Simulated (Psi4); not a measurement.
## AlH4 (charge −1): geometry relaxation (part 1 of 3)

System: AlH4, charge −1, SMILES [H][Al-]([H])([H])[H].
Method: PBE0/6-31G*, RKS (Psi4 1.11).

The geometry comes from this level: GFN2-xTB.

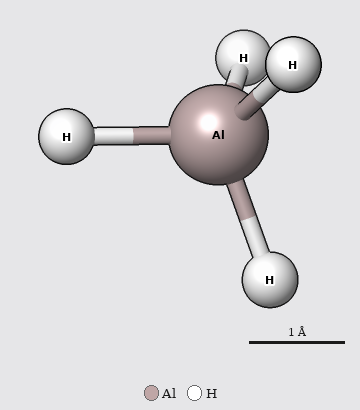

The structure as given in the input (ball-and-stick view, seen at a tilt). Sticks mark near contacts. Bond lengths as drawn: Al–H 1.63 Å.

The input (run.py)
```python
import psi4

psi4.set_memory('1600 MB')
psi4.set_num_threads(1)
psi4.set_output_file('output.dat', False)

with open('alh4.xyz') as f:
    atoms = ''.join(f.readlines()[2:])
mol = psi4.geometry('-1 1\n' + atoms + '')

options = {'basis': '6-31G*', 'geom_maxiter': 60}
psi4.set_options(options)

e_tot, wfn = psi4.optimize('pbe0', return_wfn=True)
print(f'total energy {e_tot:.8f} hartree = {e_tot * 27.211386:.5f} eV')
mol.save_xyz_file('final.xyz', False)
for k, v in sorted(psi4.core.scalar_variables().items()):
    print(f'{k:45s} {v:18.10f}')
```

File alh4.xyz
```
5
AlH4
Al    -0.001450    -0.001080    -0.000010
H      0.012860    -0.019320     1.627070
H      1.530040     0.013000    -0.552880
H     -0.773910     1.334120    -0.520140
H     -0.767540    -1.326720    -0.554050
```

Command:
```bash
python run.py
```

The program's output
```
Psi4 1.11 release

gradient() will perform analytic gradient computation.

   => Loading Basis Set <=

    Name: 6-31G*
    Role: ORBITAL
    Keyword: BASIS

         ---------------------------------------------------------
                                   SCF
                              RKS Reference
                        1 Threads,   1525 MiB Core
         ---------------------------------------------------------

  ==> Geometry <==

    Molecular point group: c1
    Full point group: C1

    Geometry (in Angstrom), charge = -1, multiplicity = 1:

       Center              X                  Y                   Z               Mass
    ------------   -----------------  -----------------  -----------------  -----------------
         AL          -0.000235603440    -0.000175483942    -0.000001299881    26.981538530000
         H            0.014074396560    -0.018415483942     1.627078700119     1.007825032230
         H            1.531254396560     0.013904516058    -0.552871299881     1.007825032230
         H           -0.772695603440     1.335024516058    -0.520131299881     1.007825032230
         H           -0.766325603440    -1.325815483942    -0.554041299881     1.007825032230

  Running in c1 symmetry.

  Rotational constants: A =      2.37033  B =      2.36588  C =      2.36450 [cm^-1]
  Rotational constants: A =  71060.68934  B =  70927.34177  C =  70885.78334 [MHz]
  Nuclear repulsion =   18.097726282604977

  Charge       = -1
  Multiplicity = 1
  Electrons    = 18
  Nalpha       = 9
  Nbeta        = 9

  ==> Algorithm <==

  SCF Algorithm Type is DF.
  DIIS enabled.
  MOM disabled.
  Fractional occupation disabled.
  Guess Type is SAD.
  Energy threshold   = 1.00e-08
  Density threshold  = 1.00e-08
  Integral threshold = 1.00e-12

  ==> Primary Basis <==

  Basis Set: 6-31G*
    Blend: 6-31G*
    Number of shells: 16
    Number of basis functions: 27
    Number of Cartesian functions: 27
    Spherical Harmonics?: false
    Max angular momentum: 2

  ==> DFT Potential <==

   => LibXC <=

    Version 7.1.2

   => Composite Functional: PBE0 <=

    PBE0 Hyb-GGA Exchange-Correlation Functional

    Deriv               =              1
    GGA                 =           TRUE
    Meta                =          FALSE

    Exchange Hybrid     =           TRUE
    MP2 Hybrid          =          FALSE

   => Exchange Functionals <=

    0.7500   Perdew, Burke & Ernzerhof

   => Exact (HF) Exchange <=

    0.2500               HF

   => Correlation Functionals <=

    1.0000   Perdew, Burke & Ernzerhof

   => LibXC Density Thresholds  <==

    XC_HYB_GGA_XC_PBEH:  1.00E-15

   => Molecular Quadrature <=

    Radial Scheme          =       TREUTLER
    Pruning Scheme         =           NONE
    Nuclear Scheme         =       TREUTLER

    Blocking Scheme        =         OCTREE
    BS radius alpha        =              1
    Pruning alpha          =              1
    Radial Points          =             75
    Spherical Points       =            302
    Total Points           =         109803
    Total Blocks           =            884
    Max Points             =            256
    Max Functions          =             27
    Weights Tolerance      =       1.00E-15

   => Loading Basis Set <=

    Name: (6-31G* AUX)
    Role: JKFIT
    Keyword: DF_BASIS_SCF

  ==> Integral Setup <==

  DFHelper Memory: AOs need 0.002 GiB; user supplied 1.035 GiB.
  SCF_SUBTYPE=INCORE selected. In-core MEM_DF algorithm will be used.
  Using in-core AOs.

  ==> MemDFJK: Density-Fitted J/K Matrices <==

    J tasked:                   Yes
    K tasked:                   Yes
    wK tasked:                   No
    Memory [MiB]:              1059
    Algorithm:                 Core
    Schwarz Cutoff:           1E-12
    Mask sparsity (%):       0.0000
    Fitting Condition:        1E-10

   => Auxiliary Basis Set <=

  Basis Set: (6-31G* AUX)
    Blend: CC-PVDZ-JKFIT
    Number of shells: 72
    Number of basis functions: 230
    Number of Cartesian functions: 230
    Spherical Harmonics?: false
    Max angular momentum: 3

  Cached 100.0% of DFT collocation blocks in 0.083 [GiB].

  Minimum eigenvalue in the overlap matrix is 1.0720092731E-02.
  Reciprocal condition number of the overlap matrix is 2.2076373201E-03.
    Using symmetric orthogonalization.

  ==> Pre-Iterations <==

  SCF Guess: Superposition of Atomic Densities via on-the-fly atomic UHF (no occupation information).

   -------------------------
    Irrep   Nso     Nmo
   -------------------------
     A         27      27
   -------------------------
    Total      27      27
   -------------------------

  ==> Iterations <==

                           Total Energy        Delta E     RMS |[F,P]|

   @DF-RKS iter SAD:  -244.13635722220769   -2.44136e+02   0.00000e+00
   @DF-RKS iter   1:  -244.63698275214841   -5.00626e-01   8.03783e-03 ADIIS/DIIS
   @DF-RKS iter   2:  -244.68461521679876   -4.76325e-02   3.72955e-03 ADIIS/DIIS
   @DF-RKS iter   3:  -244.69475823801810   -1.01430e-02   3.11301e-04 ADIIS/DIIS
   @DF-RKS iter   4:  -244.69481229664981   -5.40586e-05   1.32554e-05 DIIS
   @DF-RKS iter   5:  -244.69481238439295   -8.77431e-08   5.31789e-07 DIIS
   @DF-RKS iter   6:  -244.69481238470766   -3.14714e-10   6.76936e-08 DIIS
   @DF-RKS iter   7:  -244.69481238471127   -3.60956e-12   1.20723e-08 DIIS
   @DF-RKS iter   8:  -244.69481238471135   -8.52651e-14   1.65350e-09 DIIS
  Energy and wave function converged.

  ==> Post-Iterations <==

   Electrons on quadrature grid:
      Ntotal   =   17.9999982601 ; deviation = -1.740e-06

    Orbital Energies [Eh]
    ---------------------

    Doubly Occupied:

       1A    -55.895941     2A     -3.918047     3A     -2.447521
       4A     -2.447516     5A     -2.447508     6A     -0.210898
       7A     -0.076856     8A     -0.076625     9A     -0.076407

    Virtual:

      10A      0.249171    11A      0.249315    12A      0.249525
      13A      0.308499    14A      0.389307    15A      0.421411
      16A      0.421528    17A      0.421583    18A      0.712663
      19A      0.712672    20A      0.824191    21A      0.824227
      22A      0.824353    23A      1.232067    24A      1.317394
      25A      1.318116    26A      1.318349    27A      2.344925

    Final Occupation by Irrep:
              A
    DOCC [     9 ]
    NA   [     9 ]
    NB   [     9 ]

  @DF-RKS Final Energy:  -244.69481238471135

   => Energetics <=

    Nuclear Repulsion Energy =             18.0977262826049774
    One-Electron Energy =                -379.5795397892275673
    Two-Electron Energy =                 132.0341159667371755
    DFT Exchange-Correlation Energy =     -15.2471148448259388
    Empirical Dispersion Energy =           0.0000000000000000
    VV10 Nonlocal Energy =                  0.0000000000000000
    Total Energy =                       -244.6948123847113550

Computation Completed

Properties will be evaluated at   0.000000,   0.000000,   0.000000 [a0]

Properties computed using the SCF density matrix

 Multipole Moments:

 ------------------------------------------------------------------------------------
     Multipole            Electronic (a.u.)      Nuclear  (a.u.)        Total (a.u.)
 ------------------------------------------------------------------------------------

 L = 1.  Multiply by 2.5417464519 to convert [e a0] to [Debye]
 Dipole X            :         -0.0109738            0.0061317           -0.0048421
 Dipole Y            :         -0.0079617            0.0045670           -0.0033946
 Dipole Z            :          0.0003705            0.0000338            0.0004043
 Magnitude           :                                                    0.0059273

 ------------------------------------------------------------------------------------

	total time  =          2 seconds =       0.03 minutes

         ------------------------------------------------------------
                                   SCF GRAD
         ------------------------------------------------------------

  ==> Geometry <==

    Molecular point group: c1
    Full point group: C1

    Geometry (in Angstrom), charge = -1, multiplicity = 1:

       Center              X                  Y                   Z               Mass
    ------------   -----------------  -----------------  -----------------  -----------------
         AL          -0.000235603440    -0.000175483942    -0.000001299881    26.981538530000
         H            0.014074396560    -0.018415483942     1.627078700119     1.007825032230
         H            1.531254396560     0.013904516058    -0.552871299881     1.007825032230
         H           -0.772695603440     1.335024516058    -0.520131299881     1.007825032230
         H           -0.766325603440    -1.325815483942    -0.554041299881     1.007825032230

  Nuclear repulsion =   18.097726282604977

  ==> Basis Set <==

  Basis Set: 6-31G*
    Blend: 6-31G*
    Number of shells: 16
    Number of basis functions: 27
    Number of Cartesian functions: 27
    Spherical Harmonics?: false
    Max angular momentum: 2

  ==> DFJKGrad: Density-Fitted SCF Gradients <==

    Gradient:                    1
    J tasked:                  Yes
    K tasked:                  Yes
    wK tasked:                  No
    Integrals threads:           1
    Memory [MiB]:             1144
    Schwarz Cutoff:          1E-12
    Fitting Condition:       1E-10

   => Auxiliary Basis Set <=

  Basis Set: (6-31G* AUX)
    Blend: CC-PVDZ-JKFIT
    Number of shells: 72
    Number of basis functions: 230
    Number of Cartesian functions: 230
    Spherical Harmonics?: false
    Max angular momentum: 3

   => Molecular Quadrature <=

    Radial Scheme          =       TREUTLER
    Pruning Scheme         =           NONE
    Nuclear Scheme         =       TREUTLER

    Blocking Scheme        =         OCTREE
    BS radius alpha        =              1
    Pruning alpha          =              1
    Radial Points          =             75
    Spherical Points       =            302
    Total Points           =         109803
    Total Blocks           =            884
    Max Points             =            256
    Max Functions          =             27
    Weights Tolerance      =       1.00E-15

  -Total Gradient:
     Atom            X                  Y                   Z
    ------   -----------------  -----------------  -----------------
       1       -0.000253947625    -0.000114658051     0.000151629969
       2        0.000045570411     0.000142770192    -0.005813736423
       3       -0.005266002251     0.000048801299     0.001947861007
       4        0.002811260000    -0.004575355050     0.001834694739
       5        0.002658212600     0.004501685043     0.001877656026

	total time  =          0 seconds =       0.00 minutes

    			-----------------------------------------

    			 OPTKING 3.0: for geometry optimizations

    			        with contributions from

    			-----------------------------------------

	                            ===> Fragment 1 <==

	 Z (Atomic Numbers)          Masses                          Geom
	      13.000000            26.981539         -0.00044523 -0.00033162 -0.00000246
	       1.000000             1.007825          0.02659675 -0.03480022  3.07473313
	       1.000000             1.007825          2.89365144  0.02627573 -1.04477534
	       1.000000             1.007825         -1.46018307  2.52283071 -0.98290571
	       1.000000             1.007825         -1.44814551 -2.50542816 -1.04698632

	 - Coordinate -           - BOHR/RAD -       - ANG/DEG -
	 R(1,2)           =         3.075048           1.627245
	 R(1,3)           =         3.077020           1.628289
	 R(1,4)           =         3.076245           1.627879
	 R(1,5)           =         3.076934           1.628243
	 B(2,1,3)         =         1.908511         109.349625
	 B(2,1,4)         =         1.910119         109.441748
	 B(2,1,5)         =         1.912662         109.587479
	 B(3,1,4)         =         1.907873         109.313070
	 B(3,1,5)         =         1.911378         109.513906
	 B(4,1,5)         =         1.913244         109.620788
	 O(2,1,3,4)       =         0.959319          54.964938
	 O(2,1,3,5)       =        -0.955032         -54.719330
	 O(2,1,4,5)       =         0.952487          54.573459
	 O(3,1,2,4)       =        -0.960447         -55.029567
	 O(3,1,2,5)       =         0.955677          54.756283
	 O(3,1,4,5)       =        -0.956024         -54.776157
	 O(4,1,2,3)       =         0.959638          54.983235
	 O(4,1,2,5)       =        -0.952196         -54.556787
	 O(4,1,3,5)       =         0.955086          54.722403
	 O(5,1,2,3)       =        -0.953605         -54.637543
	 O(5,1,2,4)       =         0.950931          54.484324
	 O(5,1,3,4)       =        -0.953343         -54.622540
```

The Psi4 run behind this (5 atoms in its input) took 7.2 s (wall time) on one thread of Intel Xeon 6975P-C (Granite Rapids). The host was shared with other jobs.
